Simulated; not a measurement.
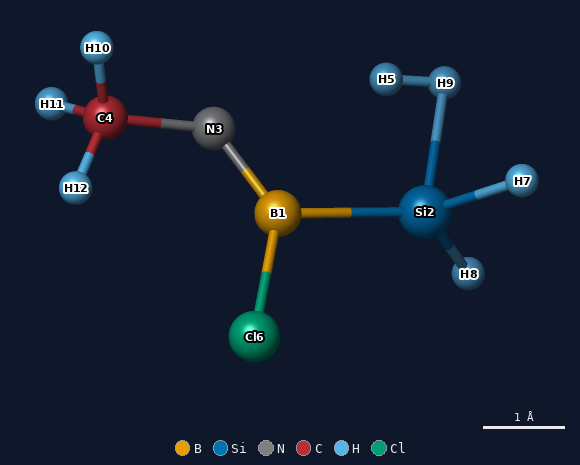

This is the input geometry for a relaxation of CH7BClNSi (started from a transition state, displaced along its imaginary mode). The picture is a ball-and-stick view, seen at a tilt.

Computed with RKS PBE0-D4/def2-TZVP.

The input:
```yaml
crystal:
  periodic: [false, false, false]
  atoms:
    - {symbol: B, position_ang: [-0.267616, 0.417221, 0.488769]}
    - {symbol: Si, position_ang: [1.488459, 0.130718, 1.300555]}
    - {symbol: N, position_ang: [-0.549684, -0.191750, -0.690383]}
    - {symbol: C, position_ang: [-1.779802, -0.042111, -1.411374]}
    - {symbol: H, position_ang: [1.785473, -1.018296, -0.179147]}
    - {symbol: Cl, position_ang: [-1.244423, 1.552187, 1.538865]}
    - {symbol: H, position_ang: [2.662223, 1.056067, 1.191089]}
    - {symbol: H, position_ang: [1.802318, -0.756773, 2.471892]}
    - {symbol: H, position_ang: [2.459211, -1.116008, 0.186820]}
    - {symbol: H, position_ang: [-1.600099, 0.416263, -2.399801]}
    - {symbol: H, position_ang: [-2.231401, -1.023261, -1.606837]}
    - {symbol: H, position_ang: [-2.524758, 0.575642, -0.890348]}
basis:
  gaussian: {orbitals: def2-TZVP}
hamiltonian: {xc: pbe0, dispersion: d4}
relax: {f_tol: 0.005, max_steps: 200}
```

Run as
```bash
dft run in.yaml --threads 8 --pin off --events-out ev --progress --plain --max-ram 19148MiB
```

> Predict the outcome.

After 18 geometry steps the energy has fallen by 3.685 eV. Largest force component: 1.4 eV/Å at the start, 0.0031 eV/Å at the end. The largest move after the best rigid fit is that of H5, 1.79 Å. Largest moves by element: H 1.79 Å, Si 0.37 Å, B 0.29 Å, Cl 0.24 Å, N 0.17 Å, C 0.16 Å. Some distances before and after: H5–H9 0.773 → 2.824 Å, N3–H5 2.529 → 1.008 Å, Si2–H5 1.897 → 3.014 Å, Si2–H9 1.933 → 1.494 Å. New bonds form, among them: N3–H5 (2.53 → 1.01 Å). Bonds break, among them: H5–H9 (0.77 → 2.82 Å). Among the angles between lasting bonds that change: B1–Si2–H8 126.7° → 111.1°, B1–Si2–H7 125.6° → 111.0°, N3–B1–Cl6 131.8° → 119.8°.

The structure at the end:

```xyz
12

B     0.0090    0.3334    0.5286
Si    1.8247   -0.0208    1.3280
N    -0.3855   -0.2433   -0.6679
C    -1.6365   -0.1024   -1.3802
H     0.2786   -0.8507   -1.1227
Cl   -1.1033    1.4186    1.3968
H     2.6010    1.2414    1.4701
H     1.7037   -0.6382    2.6771
H     2.6124   -0.9510    0.4647
H    -1.4744    0.3181   -2.3764
H    -2.1347   -1.0694   -1.4909
H    -2.2951    0.5642   -0.8270
```

The end point in the same view:

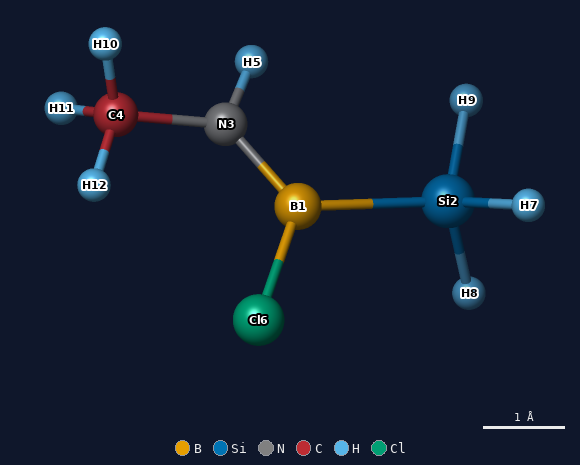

Time and hardware: the PBE0-D4/def2-TZVP run behind this (12 atoms in its input) needed 45 s of wall time on 8 threads of Arm Neoverse V1. The host was shared with other jobs. The program was a development build.
